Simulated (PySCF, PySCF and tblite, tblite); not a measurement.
# C8H6ClF3O: telling isomers apart by computed NMR, part 2 of 4

PySCF and tblite. Atoms count from 0.

### 7 Shieldings, isomer B, conformer 1: PBE0/6-31G*

What the job is given:

```
{"job": {"xc": "PBE0", "basis": "6-31G*", "kind": "nmr", "pop": false}, "charge": 0, "multiplicity": 1}
C      2.788549    -0.100368    -0.482896
O      1.590098     0.617284    -0.287732
C      0.443156    -0.051959    -0.077153
C      0.351357    -1.443562    -0.039625
C     -0.861890    -2.065974     0.181259
C     -2.013638    -1.327504     0.369893
C     -1.940623     0.056139     0.335545
Cl    -3.387017     0.957930     0.572397
C     -0.726663     0.708399     0.114695
C     -0.720457     2.216304     0.090435
F     -1.163951     2.735466     1.252187
F     -1.528505     2.702975    -0.871924
F      0.468832     2.781196    -0.122075
H      3.040508    -0.706000     0.392518
H      3.552989     0.660456    -0.628388
H      2.735282    -0.736451    -1.371242
H      1.232840    -2.045610    -0.183588
H     -0.907608    -3.143800     0.206012
H     -2.963063    -1.805671     0.542221
```

Log:

```text
coarse grid: 18376 points
cycle   1  E = -1142.3771849037  dE =  2.537e+00  |g| = 1.033e+00  |ddm| = 4.827e+00
cycle   2  E = -1142.1518794310  dE =  2.253e-01  |g| = 1.562e+00  |ddm| = 1.939e+00
cycle   3  E = -1142.5694713624  dE = -4.176e-01  |g| = 1.481e-01  |ddm| = 1.273e+00
cycle   4  E = -1142.5741223679  dE = -4.651e-03  |g| = 6.910e-02  |ddm| = 2.464e-01
cycle   5  E = -1142.5753018035  dE = -1.179e-03  |g| = 1.911e-02  |ddm| = 8.982e-02
cycle   6  E = -1142.5753863701  dE = -8.457e-05  |g| = 5.891e-03  |ddm| = 2.392e-02
cycle   7  E = -1142.5753947501  dE = -8.380e-06  |g| = 1.339e-03  |ddm| = 7.353e-03
final grid: 179664 points
cycle   8  E = -1142.5041300265  dE = -4.296e-05  |g| = 1.244e-02  |ddm| = 3.876e-02
cycle   9  E = -1142.5040954663  dE =  3.456e-05  |g| = 1.854e-02  |ddm| = 2.591e-02
cycle  10  E = -1142.5041618939  dE = -6.643e-05  |g| = 1.707e-03  |ddm| = 1.658e-02
cycle  11  E = -1142.5041625573  dE = -6.635e-07  |g| = 3.788e-04  |ddm| = 2.126e-03
cycle  12  E = -1142.5041625839  dE = -2.653e-08  |g| = 1.573e-04  |ddm| = 5.107e-04
cycle  13  E = -1142.5041625892  dE = -5.320e-09  |g| = 5.292e-05  |ddm| = 1.988e-04
cycle  14  E = -1142.5041625899  dE = -6.921e-10  |g| = 1.372e-05  |ddm| = 7.114e-05
converged SCF energy = -1142.5041625899

GIAO shielding tensors (ppm)
atom      isotropic    diamagn.    paramagn.     s11        s22        s33       span
  0 C      143.130     245.768    -102.638    116.053    125.883    187.453     71.400
  1 O      241.349     394.555    -153.206    142.320    259.843    321.884    179.564
  2 C       45.411     253.281    -207.870    -20.130     29.158    127.206    147.336
  3 C       92.373     263.986    -171.613     14.994     73.321    188.804    173.809
  4 C       70.866     258.014    -187.147    -25.907     54.704    183.802    209.709
  5 C       79.061     258.320    -179.260     -3.822     73.136    167.868    171.690
  6 C       59.497     261.401    -201.904    -20.885     58.291    141.086    161.971
  7 Cl     741.824    1145.959    -404.135    581.740    686.580    957.152    375.413
  8 C       81.116     263.104    -181.988     24.546     59.613    159.189    134.642
  9 C       70.744     241.999    -171.255     63.626     68.482     80.123     16.497
 10 F      259.570     471.303    -211.733    191.372    243.384    343.954    152.583
 11 F      259.535     471.304    -211.769    191.361    243.289    343.956    152.595
 12 F      275.236     476.482    -201.246    211.874    271.437    342.396    130.523
 13 H       28.680      29.663      -0.983     25.144     26.118     34.777      9.633
 14 H       28.030      29.189      -1.159     23.136     27.055     33.900     10.764
 15 H       28.677      29.663      -0.987     25.130     26.128     34.772      9.642
 16 H       25.920      32.882      -6.962     21.280     26.018     30.462      9.182
 17 H       25.011      28.683      -3.672     21.262     26.000     27.772      6.511
 18 H       25.469      28.788      -3.319     20.866     25.431     30.111      9.245
```

It took 41 s on 1 thread of Intel Xeon Platinum 8488C, shared host; peak memory 0.95 GiB.

In short: HOMO -6.83 eV, LUMO -0.79 eV; dipole 4.98 D.

### 8 The ensemble, isomer B: properties at PBE0/6-31G*

What the job is given:

```
{"job": {"study": "conf", "smiles": "COc1cccc(Cl)c1C(F)(F)F", "search": {"seed": 65, "n_embed": 60, "ff_keep": 14, "window": 2.5, "nmax": 3, "temps": [250, 298.15, 350], "t_ref": 298.15, "order": 0.001}, "level": {"nmr": {"xc": "PBE0", "basis": "6-31G*"}}, "kind": "conf"}, "charge": 0, "multiplicity": 1}
C      2.788549    -0.100368    -0.482896
O      1.590098     0.617284    -0.287732
C      0.443156    -0.051959    -0.077153
C      0.351357    -1.443562    -0.039625
C     -0.861890    -2.065974     0.181259
C     -2.013638    -1.327504     0.369893
C     -1.940623     0.056139     0.335545
Cl    -3.387017     0.957930     0.572397
C     -0.726663     0.708399     0.114695
C     -0.720457     2.216304     0.090435
F     -1.163951     2.735466     1.252187
F     -1.528505     2.702975    -0.871924
F      0.468832     2.781196    -0.122075
H      3.040508    -0.706000     0.392518
H      3.552989     0.660456    -0.628388
H      2.735282    -0.736451    -1.371242
H      1.232840    -2.045610    -0.183588
H     -0.907608    -3.143800     0.206012
H     -2.963063    -1.805671     0.542221
```

Log:

```text
conformer  sym    E(xTB)   E(DFT)   G(298.15 K)  weight  dipole/D
    1     Cs      0.000    0.000    0.000   1.0000    4.982

mean shielding (ppm) by class
class atoms           250 K   298.15 K      350 K
  0 C  0             143.13     143.13     143.13
  1 O  1            241.349    241.349    241.349
  2 C  2             45.411     45.411     45.411
  3 C  3             92.373     92.373     92.373
  4 C  4             70.866     70.866     70.866
  5 C  5             79.061     79.061     79.061
  6 C  6             59.497     59.497     59.497
  7 Cl 7            741.824    741.824    741.824
  8 C  8             81.116     81.116     81.116
  9 C  9             70.744     70.744     70.744
 10 F  10,11,12      264.78     264.78     264.78
 11 H  13,14,15      28.462     28.462     28.462
 12 H  16             25.92      25.92      25.92
 13 H  17            25.011     25.011     25.011
 14 H  18            25.469     25.469     25.469
```

The search (ETKDG and KDG, MMFF94s, GFN2-xTB) embedded 60 structures, kept 1 distinct ones after the force field and 1 after xTB; 1 was carried on (window 2.5 kcal/mol at the search's own energies). Energies: PBE0/6-31G* with D3(BJ).

The conformers at 298 K:

```csv
no.,group,mirror pair,ΔE xTB,ΔE DFT,ΔG,weight (%),μ (D),C0–O1–C2–C3 (°),"A, B, C (GHz)"
1,Cs,no,0.00,0.00,0.00,100.0,4.98,0,"0.94, 0.69, 0.43"
```

Energies in kcal/mol. ΔG holds xTB vibrations and rotation, symmetry numbers and mirror pairs.

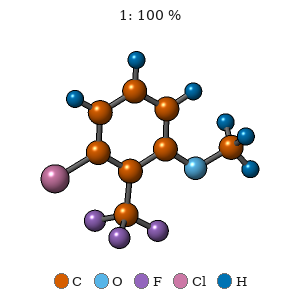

The one conformer.

Shifts against references run at the same level (¹H TMS 32.41, ¹⁹F CFCl3 192.5, ¹⁷O H2O 326.0, ¹³C TMS 196.4 ppm of shielding), by class of atoms, at 298 K:

| atoms | environment | average |
| --- | --- | --- |
| C2 | aromatic carbon bearing oxygen | 151.0 |
| C6 | aromatic carbon bearing chlorine | 136.9 |
| C9 | CF3 carbon | 125.6 |
| C4 | aromatic CH | 125.5 |
| C5 | aromatic CH | 117.3 |
| C8 | substituted aromatic carbon | 115.3 |
| C3 | aromatic CH | 104.0 |
| C0 | methyl carbon bonded to O | 53.3 |
| H17 | hydrogen on an aromatic CH | 7.40 |
| H18 | hydrogen on an aromatic CH | 6.94 |
| H16 | hydrogen on an aromatic CH | 6.49 |
| H13, H14, H15 | hydrogen on a methyl carbon bonded to O | 3.95 |
| O1 | ether oxygen | 84.6 |
| Cl7 | chlorine bonded to C | 742 (σ) |
| F10, F11, F12 | fluorine of a CF3 group | -72.2 |

Effective distances for nuclear Overhauser effects, ⟨r⁻⁶⟩^(−1/6) over all pairs of two classes (Å): H16···H17 2.44; H13···H16 2.47; H17···H18 2.48.

### 9 GFN2-xTB relaxation, isomer C, conformer 1

What the job is given:

```
{"job": {"xc": "GFN2-xTB", "basis": "xTB", "kind": "relax"}, "charge": 0, "multiplicity": 1}
C      3.317500    -0.784500     0.200800
O      2.489000     0.330700     0.550000
C      1.156700     0.227700     0.327600
C      0.518400    -0.870300    -0.259400
C     -0.867700    -0.887000    -0.446500
C     -1.659000     0.211900    -0.083000
C     -3.142800     0.216700    -0.324100
F     -3.464500     0.756400    -1.522300
F     -3.681400    -1.038800    -0.305900
F     -3.837200     0.927400     0.615200
C     -1.026900     1.326500     0.485900
C      0.356700     1.332000     0.691700
Cl     1.057200     2.748500     1.411800
H      3.033100    -1.677400     0.764100
H      4.339300    -0.525400     0.463900
H      3.269700    -0.964700    -0.864700
H      1.079600    -1.753600    -0.552900
H     -1.332300    -1.766600    -0.907600
H     -1.615400     2.199900     0.781800
```

Log:

```text
step      E/eV     max force
  0   -1170.32469    0.918
  1   -1170.37523    0.366
  2   -1170.39425    0.459
  3   -1170.40521    0.253
  4   -1170.41071    0.222
  5   -1170.41469    0.174
  6   -1170.41935    0.162
  7   -1170.42234    0.121
  8   -1170.42422    0.084
  9   -1170.42560    0.122
 10   -1170.42664    0.097
 11   -1170.42715    0.045
 12   -1170.42738    0.039
 13   -1170.42738    0.039
 14   -1170.42747    0.035
 15   -1170.42779    0.027
 16   -1170.42787    0.026
 17   -1170.42803    0.025
 18   -1170.42810    0.019
 19   -1170.42815    0.018
 20   -1170.42820    0.019
 21   -1170.42823    0.018
 22   -1170.42826    0.016
 23   -1170.42830    0.012
 24   -1170.42834    0.013
 25   -1170.42837    0.013
 26   -1170.42840    0.011
 27   -1170.42842    0.008
 28   -1170.42843    0.008
 29   -1170.42844    0.008
 30   -1170.42846    0.010
 31   -1170.42847    0.010
 32   -1170.42849    0.009
 33   -1170.42850    0.007
 34   -1170.42850    0.007
 35   -1170.42851    0.005
 36   -1170.42851    0.004
```

Gain 0.104 eV; displacement 0.04 Å root mean square.

### 10 Shieldings, isomer C, conformer 1: PBE0/6-31G*

What the job is given:

```
{"job": {"xc": "PBE0", "basis": "6-31G*", "kind": "nmr", "pop": false}, "charge": 0, "multiplicity": 1}
C      3.291925    -0.760154     0.206559
O      2.449926     0.317934     0.548146
C      1.128277     0.215232     0.313428
C      0.494595    -0.885502    -0.257424
C     -0.874761    -0.889889    -0.453479
C     -1.633845     0.206386    -0.076115
C     -3.115318     0.214936    -0.314365
F     -3.434467     0.751447    -1.510212
F     -3.648798    -1.016481    -0.308774
F     -3.787498     0.926817     0.601741
C     -1.024846     1.320967     0.490987
C      0.340497     1.320206     0.683180
Cl     1.114292     2.685517     1.385895
H      3.025192    -1.666033     0.758706
H      4.294788    -0.446609     0.490669
H      3.266234    -0.962810    -0.868064
H      1.066372    -1.749164    -0.554613
H     -1.351798    -1.750771    -0.894908
H     -1.610572     2.177221     0.785155
```

Log:

```text
coarse grid: 18376 points
cycle   1  E = -1142.4022398726  dE =  2.506e+00  |g| = 1.007e+00  |ddm| = 4.765e+00
cycle   2  E = -1142.2180014907  dE =  1.842e-01  |g| = 1.477e+00  |ddm| = 1.772e+00
cycle   3  E = -1142.5855067011  dE = -3.675e-01  |g| = 1.133e-01  |ddm| = 1.095e+00
cycle   4  E = -1142.5875888880  dE = -2.082e-03  |g| = 6.716e-02  |ddm| = 1.894e-01
cycle   5  E = -1142.5886462626  dE = -1.057e-03  |g| = 1.726e-02  |ddm| = 8.542e-02
cycle   6  E = -1142.5887192796  dE = -7.302e-05  |g| = 5.426e-03  |ddm| = 2.533e-02
cycle   7  E = -1142.5887263651  dE = -7.086e-06  |g| = 1.609e-03  |ddm| = 7.678e-03
final grid: 179664 points
cycle   8  E = -1142.5170416104  dE = -4.718e-05  |g| = 1.200e-02  |ddm| = 4.134e-02
cycle   9  E = -1142.5170096957  dE =  3.191e-05  |g| = 1.775e-02  |ddm| = 2.610e-02
cycle  10  E = -1142.5170721174  dE = -6.242e-05  |g| = 1.717e-03  |ddm| = 1.660e-02
cycle  11  E = -1142.5170727899  dE = -6.725e-07  |g| = 3.573e-04  |ddm| = 2.120e-03
cycle  12  E = -1142.5170728145  dE = -2.457e-08  |g| = 1.378e-04  |ddm| = 5.268e-04
cycle  13  E = -1142.5170728186  dE = -4.060e-09  |g| = 5.548e-05  |ddm| = 1.860e-04
cycle  14  E = -1142.5170728193  dE = -7.444e-10  |g| = 1.563e-05  |ddm| = 6.769e-05
converged SCF energy = -1142.5170728193

GIAO shielding tensors (ppm)
atom      isotropic    diamagn.    paramagn.     s11        s22        s33       span
  0 C      142.861     245.069    -102.208    116.004    124.756    187.824     71.821
  1 O      237.340     390.056    -152.716    140.785    260.948    310.286    169.502
  2 C       46.279     253.936    -207.657    -20.067     27.424    131.480    151.547
  3 C       91.131     264.171    -173.040     14.907     71.326    187.160    172.253
  4 C       75.942     261.579    -185.638    -15.307     56.660    186.473    201.780
  5 C       76.405     260.646    -184.240     -0.029     62.140    167.105    167.134
  6 C       70.367     246.360    -175.993     65.185     68.075     77.840     12.655
  7 F      253.976     471.294    -217.318    174.584    248.910    338.435    163.852
  8 F      280.643     474.080    -193.438    211.807    273.362    356.760    144.953
  9 F      278.851     472.038    -193.187    211.549    270.527    354.476    142.927
 10 C       72.471     261.004    -188.533    -11.285     59.875    168.823    180.109
 11 C       72.263     263.209    -190.946      8.902     72.437    135.450    126.548
 12 Cl     792.583    1147.109    -354.526    617.095    777.553    983.102    366.007
 13 H       28.625      28.985      -0.360     24.956     26.259     34.660      9.705
 14 H       27.992      28.223      -0.231     23.172     26.857     33.947     10.775
 15 H       28.607      29.074      -0.466     24.937     26.238     34.647      9.709
 16 H       25.748      33.360      -7.613     20.750     26.078     30.414      9.664
 17 H       24.872      31.601      -6.729     20.165     24.490     29.963      9.798
 18 H       24.741      30.512      -5.771     19.258     23.327     31.638     12.381
```

It took 40 s on 1 thread of Intel Xeon Platinum 8488C, shared host; peak memory 0.95 GiB.

In short: HOMO -6.79 eV, LUMO -0.54 eV; dipole 3.98 D.

### 11 Boltzmann average, isomer C: properties at PBE0/6-31G*

What the job is given:

```
{"job": {"study": "conf", "smiles": "COc1ccc(C(F)(F)F)cc1Cl", "search": {"seed": 65, "n_embed": 60, "ff_keep": 14, "window": 2.5, "nmax": 3, "temps": [250, 298.15, 350], "t_ref": 298.15, "order": 0.001}, "level": {"nmr": {"xc": "PBE0", "basis": "6-31G*"}}, "kind": "conf"}, "charge": 0, "multiplicity": 1}
C      3.291925    -0.760154     0.206559
O      2.449926     0.317934     0.548146
C      1.128277     0.215232     0.313428
C      0.494595    -0.885502    -0.257424
C     -0.874761    -0.889889    -0.453479
C     -1.633845     0.206386    -0.076115
C     -3.115318     0.214936    -0.314365
F     -3.434467     0.751447    -1.510212
F     -3.648798    -1.016481    -0.308774
F     -3.787498     0.926817     0.601741
C     -1.024846     1.320967     0.490987
C      0.340497     1.320206     0.683180
Cl     1.114292     2.685517     1.385895
H      3.025192    -1.666033     0.758706
H      4.294788    -0.446609     0.490669
H      3.266234    -0.962810    -0.868064
H      1.066372    -1.749164    -0.554613
H     -1.351798    -1.750771    -0.894908
H     -1.610572     2.177221     0.785155
```

Log:

```text
conformer  sym    E(xTB)   E(DFT)   G(298.15 K)  weight  dipole/D
    1     C1      0.000    0.000    0.000   1.0000    3.976

mean shielding (ppm) by class
class atoms           250 K   298.15 K      350 K
  0 C  0            142.861    142.861    142.861
  1 O  1             237.34     237.34     237.34
  2 C  2             46.279     46.279     46.279
  3 C  3             91.131     91.131     91.131
  4 C  4             75.942     75.942     75.942
  5 C  5             76.405     76.405     76.405
  6 C  6             70.367     70.367     70.367
  7 F  7,8,9        271.157    271.157    271.157
  8 C  10            72.471     72.471     72.471
  9 C  11            72.263     72.263     72.263
 10 Cl 12           792.583    792.583    792.583
 11 H  13,14,15      28.408     28.408     28.408
 12 H  16            25.748     25.748     25.748
 13 H  17            24.872     24.872     24.872
 14 H  18            24.741     24.741     24.741
```

The search (ETKDG and KDG, MMFF94s, GFN2-xTB) embedded 60 structures, kept 2 distinct ones after the force field and 1 after xTB; 1 was carried on (window 2.5 kcal/mol at the search's own energies). Energies: PBE0/6-31G* with D3(BJ).

Conformer by conformer (298 K):

```csv
no.,group,mirror pair,ΔE xTB,ΔE DFT,ΔG,weight (%),μ (D),C0–O1–C2–C3 (°),"A, B, C (GHz)"
1,C1,no,0.00,0.00,0.00,100.0,3.98,0,"1.26, 0.40, 0.32"
```

Energies in kcal/mol. ΔG holds xTB vibrations and rotation, symmetry numbers and mirror pairs.

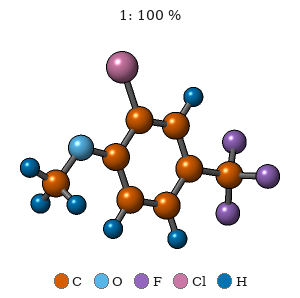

The one conformer.

Shifts against references run at the same level (¹H TMS 32.41, ¹⁹F CFCl3 192.5, ¹⁷O H2O 326.0, ¹³C TMS 196.4 ppm of shielding), by class of atoms, at 298 K:

```csv
atoms,environment,average
C2,aromatic carbon bearing oxygen,150.1
C6,CF3 carbon,126.0
C11,aromatic carbon bearing chlorine,124.1
C10,aromatic CH,123.9
C4,aromatic CH,120.4
C5,substituted aromatic carbon,120.0
C3,aromatic CH,105.3
C0,methyl carbon bonded to O,53.5
H18,hydrogen on an aromatic CH,7.67
H17,hydrogen on an aromatic CH,7.54
H16,hydrogen on an aromatic CH,6.66
"H13, H14, H15",hydrogen on a methyl carbon bonded to O,4.00
O1,ether oxygen,88.6
"F7, F8, F9",fluorine of a CF3 group,-78.6
Cl12,chlorine bonded to C,793 (σ)
```

Effective distances for nuclear Overhauser effects, ⟨r⁻⁶⟩^(−1/6) over all pairs of two classes (Å): H16···H17 2.44; H13···H16 2.51.

### 12 GFN2-xTB relaxation, isomer D, conformer 1

What the job is given:

```
{"job": {"xc": "GFN2-xTB", "basis": "xTB", "kind": "relax"}, "charge": 0, "multiplicity": 1}
C      3.281700     0.351300     0.234800
O      2.001200     0.979400     0.396600
C      0.894100     0.237200     0.116100
C      0.911000    -1.073100    -0.352600
C     -0.277700    -1.758200    -0.612400
C     -1.506800    -1.118900    -0.444300
C     -1.560600     0.213100     0.012600
C     -2.892500     0.880800     0.204500
F     -3.127900     1.263100     1.484300
F     -3.064800     1.979400    -0.574300
F     -3.949300     0.057000    -0.121200
C     -0.362900     0.880000     0.293400
Cl    -0.394400     2.526600     0.869500
H      3.384400    -0.513200     0.893600
H      3.436700     0.087600    -0.808800
H      4.039100     1.082500     0.526700
H      1.844700    -1.612500    -0.493500
H     -0.247400    -2.790100    -0.974900
H     -2.418500    -1.662600    -0.657400
```

Log:

```text
step      E/eV     max force
  0   -1170.22100    1.109
  1   -1170.27827    0.463
  2   -1170.29619    0.507
  3   -1170.30863    0.360
  4   -1170.31624    0.213
  5   -1170.31985    0.169
  6   -1170.32412    0.143
  7   -1170.32638    0.129
  8   -1170.32763    0.087
  9   -1170.32852    0.104
 10   -1170.32936    0.094
 11   -1170.32995    0.061
 12   -1170.33034    0.057
 13   -1170.33068    0.065
 14   -1170.33102    0.064
 15   -1170.33133    0.048
 16   -1170.33160    0.049
 17   -1170.33190    0.058
 18   -1170.33221    0.066
 19   -1170.33242    0.037
 20   -1170.33242    0.037
 21   -1170.33250    0.020
 22   -1170.33259    0.022
 23   -1170.33265    0.027
 24   -1170.33273    0.021
 25   -1170.33279    0.021
 26   -1170.33285    0.016
 27   -1170.33289    0.016
 28   -1170.33292    0.012
 29   -1170.33294    0.012
 30   -1170.33297    0.016
 31   -1170.33300    0.016
 32   -1170.33303    0.010
 33   -1170.33305    0.011
 34   -1170.33306    0.009
 35   -1170.33308    0.011
 36   -1170.33310    0.011
 37   -1170.33311    0.008
 38   -1170.33312    0.009
 39   -1170.33313    0.009
 40   -1170.33314    0.006
 41   -1170.33314    0.004
 42   -1170.33314    0.002
```

Gain 0.112 eV; displacement 0.04 Å root mean square.

[end of part 2 of 4]
